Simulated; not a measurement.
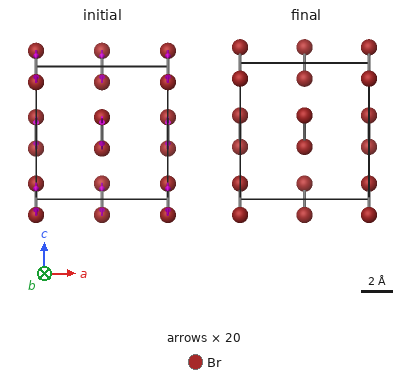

The structure of a crystal of Br (built on the solid type) before (left) and after (right) a relaxation, at one scale. The purple arrows give the displacements (the part carried along by the change of the cell is left out), 20 times their true length.

A ball-and-stick model of the conventional cell (2 times the calculation's cell), seen along the b axis. Lengths and directions refer to the drawn axes.

All numbers below come from DFT r2SCAN, scalar-relativistic, plane waves, PAW. Settings: plane-wave cutoff 600 eV; k-point mesh 6 × 6 × 4; occupations gaussian; smearing width 0.05 eV; no spin polarisation; cell relaxed at fixed volume; force threshold 0.02 eV/Å; at most 40 steps.

Q: Describe what moved and what it gained.

A: Over 4 accepted moves (5 points after the start) the energy falls by 18.8 meV per cell of the calculation. The largest force component goes from 0.27 to 0.00047 eV/Å. The pressure goes from −0.76 to −0.51 GPa. At 1 point the geometry stayed and the basis and grid were re-selected for the new cell (energy shift of less than 0.05 meV per cell of the calculation at most each time). The largest moves relative to the cell, 0.049 Å, are those of Br atoms. The drawn cell changes at constant volume: a 8.613 → 8.423 Å (−2.2 %), b 4.317 → 4.301 Å (−0.4 %), c 8.677 → 8.906 Å (+2.6 %). Among the contacts that change: Br–Br 2.389 → 2.348 Å. The space group stays Cmce (No. 64). The run took roughly 100 core-seconds on a shared host.
